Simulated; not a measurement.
# Structure: Honeycomb GaN monolayer

Honeycomb GaN monolayer; a = 3.207 Å in the plane. This is the relaxed structure, by PBE with D3(BJ) dispersion.

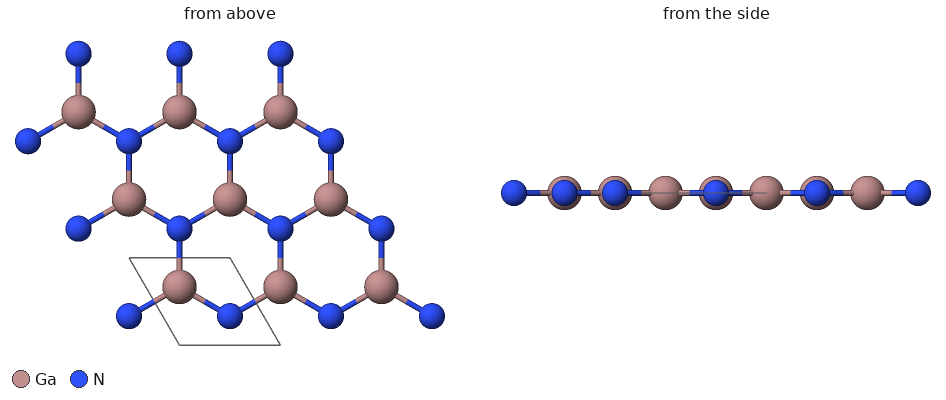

All atoms lie in one plane. Around each Ga lie three N, in a flat triangle, 1.85 Å away.

The run (cell relaxation, PBE-D3(BJ), GaN, 2 atoms, k-mesh 12×12×1, cutoff 420 eV) took 11 s on 2 threads of Arm Neoverse V2, shared host.
